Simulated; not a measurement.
# Structure of SnO₂

SnO₂, trigonal, space group P3̄m1 (No. 164), a = 3.228 Å and c = 5.470 Å. This is the relaxed structure, by PBE.

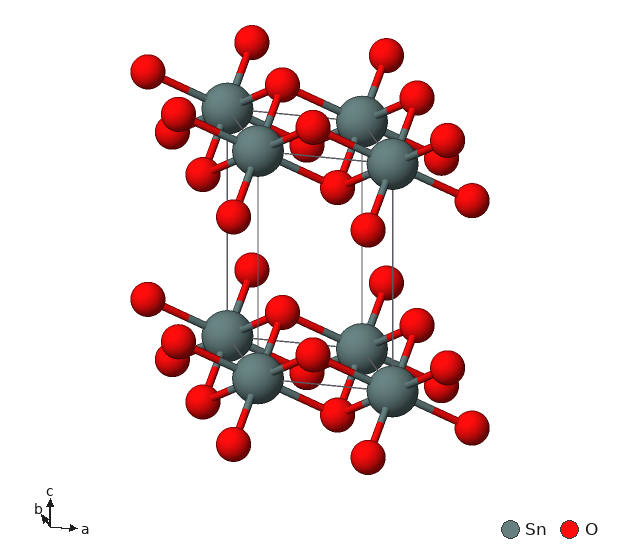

Thin lines mark the conventional cell. Atoms beyond the cell are drawn where they complete the neighbours of those inside.

**How many O atoms surround each Sn, and how are they arranged?** Six O, at the corners of a distorted octahedron, 2.12 Å away.

**And seen from O: to which atoms is it bound?** To three Sn.

**Which formula do these two numbers give?** Each Sn has 6 bonds to O and each O has 3 to Sn, so there are 6/3 = 2 O for each Sn: SnO₂.

The structure was constructed for the calculation and doesn't come from an experiment.

The run (cell relaxation, PBE, SnO2, 3 atoms, k-mesh 9×9×6, cutoff 420 eV) took 14 s on 4 threads of Arm Neoverse V2, shared host.
